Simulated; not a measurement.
# Ionisation energy of three layers of honeycomb SiC

Three layers of honeycomb SiC between vacuum on both sides (PBE-D3(BJ), 18 × 18 k-points in the plane). The curve is the electrostatic potential energy of an electron, averaged over planes parallel to the surface; zero is the valence edge.

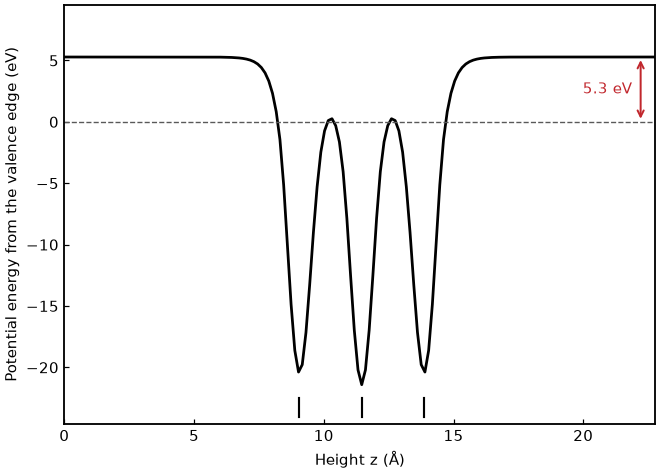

Away from the layers the potential is flat, and its height above the valence edge is the ionisation energy: 5.3 eV on both faces. The ticks at the foot mark the three atomic layers, 4.8 Å from the first to the last. Near the atoms the curve depends on how their cores are smoothed; only its flat parts count here. PBE puts the valence edge too high as a rule, so measured ionisation energies tend to be larger. Whether such a sheet can be made isn't tested here.

Unless a measurement is named, the values are calculated.

The run (SCF, bands and DOS, PBE-D3(BJ), SiC, 6 atoms, k-mesh 18×18×1, cutoff 420 eV) took 24 s on 2 threads of Arm Neoverse N1, shared host.
